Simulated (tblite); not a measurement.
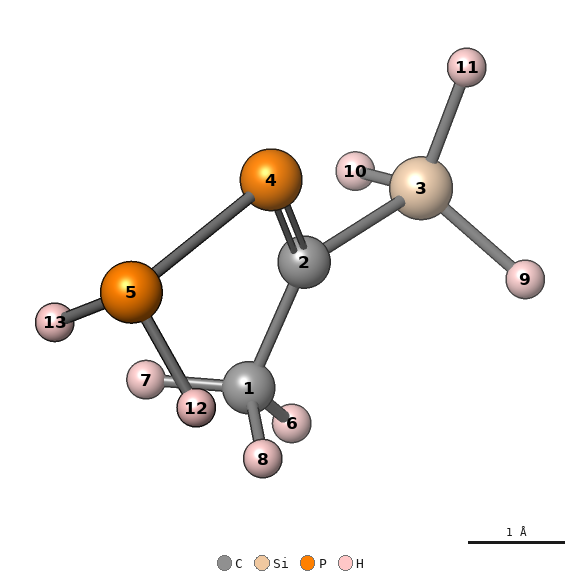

Orthographic view. Atoms fade into the background with distance from the viewer. The computed structure is the end point of a GFN2-xTB optimisation. A GFN2-xTB frequency run at this geometry shows a minimum.

Write a MOL file (V2000) with the atoms in numerical order, bonds sorted by atom number with the orders drawn, and coordinates in the frame of the picture: x right, y up, z towards the viewer, origin at the mean position.

```
C2H8P2Si
                    3D

 13 12  0  0  0  0  0  0  0  0999 V2000
   -0.3600   -0.9900   -0.4000 C   0  0  0  0  0  0  0  0  0  0  0  0
    0.2300    0.3300   -0.0100 C   0  0  0  0  0  0  0  0  0  0  0  0
    1.4500    1.1100   -1.2300 Si  0  0  0  0  0  4  0  0  0  0  0  0
   -0.1200    1.2000    1.4000 P   0  0  0  0  0  0  0  0  0  0  0  0
   -1.5900    0.0200    2.5200 P   0  0  0  0  0  0  0  0  0  0  0  0
    0.0900   -1.3600   -1.3200 H   0  0  0  0  0  0  0  0  0  0  0  0
   -1.4400   -0.9000   -0.5600 H   0  0  0  0  0  0  0  0  0  0  0  0
   -0.2100   -1.7300    0.3800 H   0  0  0  0  0  0  0  0  0  0  0  0
    2.5500    0.1500   -1.4200 H   0  0  0  0  0  0  0  0  0  0  0  0
    0.7600    1.2900   -2.5100 H   0  0  0  0  0  0  0  0  0  0  0  0
    1.9300    2.3800   -0.7000 H   0  0  0  0  0  0  0  0  0  0  0  0
   -0.9100   -1.2000    2.4200 H   0  0  0  0  0  0  0  0  0  0  0  0
   -2.3900   -0.3000    1.4300 H   0  0  0  0  0  0  0  0  0  0  0  0
  1  2  1  0
  1  6  1  0
  1  7  1  0
  1  8  1  0
  2  3  1  0
  2  4  2  0
  3  9  1  0
  3 10  1  0
  3 11  1  0
  4  5  1  0
  5 12  1  0
  5 13  1  0
M  END
```
